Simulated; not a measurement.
# BRh: a trial structure relaxed

Where does BRh go from the start given, zinc blende type (F-43m, No. 216)?

Method: DFT PBE, scalar-relativistic, plane waves, PAW.

1 further run of the same task is left out (it didn't finish).

### 1 Starting point

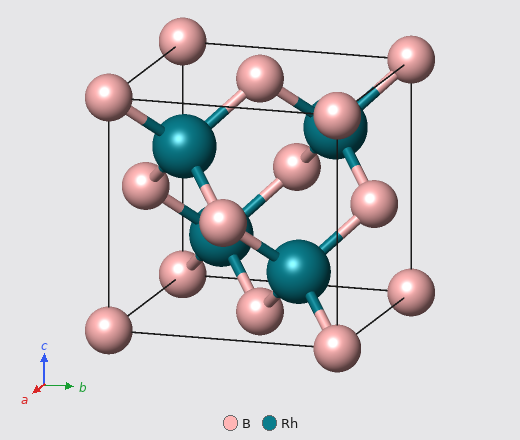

The starting structure, seen slightly off an axis (boron pink, rhodium blue). Atoms on the faces are drawn again on the opposite ones. The cell drawn here is the conventional one.

Structure file:

```cif
data_structure
_symmetry_space_group_name_H-M 'P 1'
_symmetry_Int_Tables_number 1
_cell_length_a 3.1162
_cell_length_b 3.1162
_cell_length_c 3.1162
_cell_angle_alpha 60.000
_cell_angle_beta 60.000
_cell_angle_gamma 60.000
_cell_volume 21.40
loop_
_atom_site_label
_atom_site_type_symbol
_atom_site_fract_x
_atom_site_fract_y
_atom_site_fract_z
_atom_site_occupancy
B1 B 0.00000 0.00000 0.00000 1
Rh1 Rh 0.75000 0.75000 0.75000 1
```

### 2 A first look at the start

Contents of input.yaml:

```yaml
crystal:
  lattice:
    - [0.0, 2.2035036156, 2.2035036156]
    - [2.2035036156, 0.0, 2.2035036156]
    - [2.2035036156, 2.2035036156, 0.0]
  atoms:
    - { symbol: B, position: [0.0, 0.0, 0.0] }
    - { symbol: Rh, position: [0.75, 0.75, 0.75] }
basis:
  ecutwfc: 420
kpoints:
  mp_grid: { grid: [8, 8, 8] }
hamiltonian:
  xc: pbe
scf:
  occupations: { method: gaussian, width: 0.1 }
  lower_state_search: "off"
output:
  forces: true
  stress: true
  eigenvalues: true
```

Command:

```sh
$ dft run input.yaml --threads 1 --pin off --max-ram 2560MiB --backend cpu --events-out ev --progress --plain --runs-dir out
```

The program printed, shortened:

```text
[...]
SCF converged after 6 iterations
Free energy (F): -6558.308439 eV
[...]
E sigma→0 (E₀):  -6558.308439 eV
Fermi energy:    17.572352 eV
[...]
--- Forces (eV/Å), atoms counted from 1 ---
  atom   1  B     -0.00000000     0.00000000     0.00000000
  atom   2  Rh     0.00000000    -0.00000000     0.00000000
[...]
--- Stress (GPa, compression-positive) ---
       44.788793       0.000000       0.000000
       -0.000000      44.788793      -0.000000
        0.000000      -0.000000      44.788793
  P = ⅓ Tr σ = 44.7888 GPa (447.888 kbar)
--- Band table (eV; the first three rows and the last of 29) ---
  k-point 0: bands = ["-61.4877", "-29.3971", "-29.3971", "-29.3971", "6.6410", "11.7054", "11.7054", "11.7054", "15.0981", "15.0981", "26.9218", "26.9218", "26.9218", "26.9735"]
[...]
```

It took 1.1 s on 1 thread of Arm Neoverse V1, shared host; peak memory 0.27 GiB.

Read-out: pressure 44.8 GPa, largest force 0.00 eV/Å, gap on this mesh 0.79 eV. Stress or forces are large, so a loose relaxation on a coarse mesh comes first.

(Part 1 of 4 ends here.)
